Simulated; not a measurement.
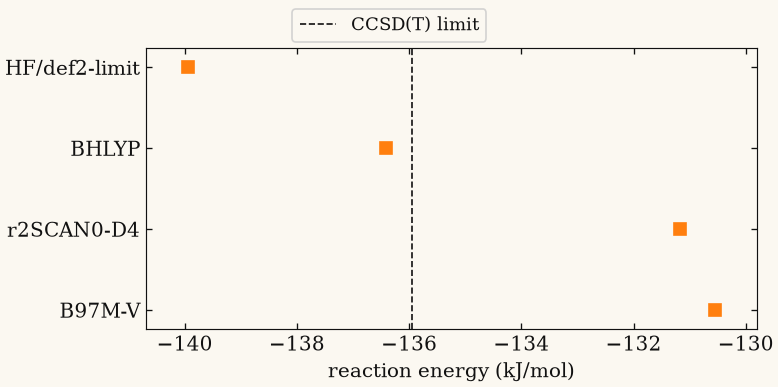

Electronic reaction energy of C₃H₁₁NSi (C[SiH2]N(C)C) + C₂H₇NO (CNCO) → C₂H₉NOSi (CN(C)[SiH2]O) + C₃H₉N (CCNC) (SMILES in brackets) at several levels (functionals in def2-TZVPP unless a basis is named), isolated molecules at PBE0-D4 triple-zeta geometries, minima by their frequencies, no zero-point or thermal terms. The line is frozen-core CCSD(T) at the basis limit (MP2 extrapolated from triple and quadruple zeta, plus CCSD(T) less MP2 in a smaller set). No dispersion term is added to BHLYP.

Question: What do zero-point energy and temperature add?

Answer: Zero-point change 2.5 kJ/mol; at 298.15 K and 1 bar the CCSD(T) limit plus thermal terms gives an enthalpy of reaction of −134.0 and a free energy of −132.6 kJ/mol (harmonic PBE0-D4 modes, ideal gas).

Question: What range do the values span, the line included?

Answer: From −139.9 kJ/mol (HF/def2-limit) to −130.6 kJ/mol (B97M-V).

Caveats: one conformer of each flexible molecule.
